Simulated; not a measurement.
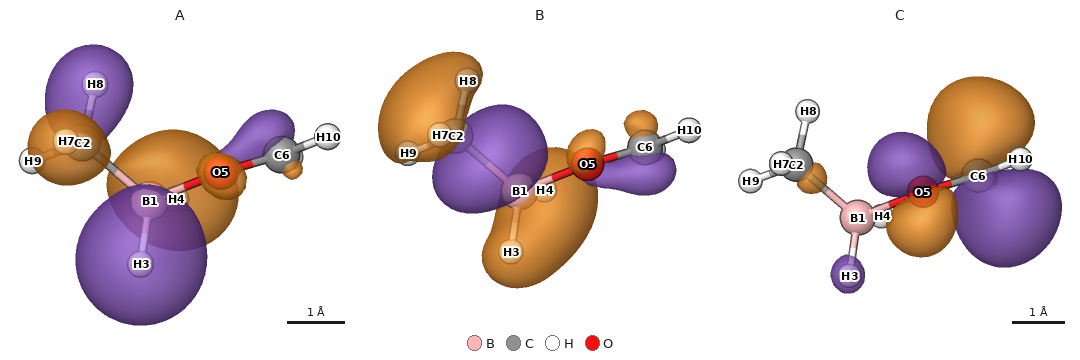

Figure. C₂H₇BO. Three frontier orbitals at ±0.1 Å⁻³ᐟ² (orange and purple are the two phases), in no order.

The reactant side of a reaction path; geometry: PBE0-D4/def2-TZVP.

These are results of an electronic-structure code, RKS PBE0-D4/def2-TZVPP, not measurements.

```xyz
11

B     0.1986   -0.4741   -0.5520
C     1.0374    0.8519   -0.8379
H    -0.3315   -0.9690   -1.5227
H     0.7143   -1.2898    0.1921
O    -1.1146    0.0096    0.2977
C    -1.3604   -0.4213    1.4045
H     0.4787    1.6013   -1.4071
H     1.4176    1.3317    0.0707
H     1.9112    0.5844   -1.4413
H    -2.2581   -0.0702    1.9231
H    -0.6932   -1.1545    1.8729
```

### Which picture is the HOMO−1, the HOMO and the LUMO?

B is the HOMO−1 (−8.04 eV). Its weight (Hirshfeld) is mainly on C2 (about 35 %), B1 (about 30 %) and H4 (about 10 %). A is the HOMO (−7.72 eV). By Hirshfeld shares it lies mainly on B1 (about 30 %), H3 (about 25 %), H4 (about 20 %) and C2 (about 10 %). C is the LUMO (−2.77 eV). By Hirshfeld shares it lies mainly on C6 (about 50 %), O5 (about 30 %), H10 (about 5 %) and H11 (about 5 %); π-antibonding (π*) across C6–O5.

### What is the HOMO–LUMO gap?

4.95 eV between the orbital energies.

Run time: a run of the PBE0-D4/def2-TZVPP calculation behind this (11 atoms in its input) took 1.8 s on 4 threads of Arm Neoverse V1. Launch command: `dft run in.yaml --threads 4 --pin off --events-out ev --progress --plain --max-ram 9574MiB`. The host was shared, so the time is rough. The program was a development build.
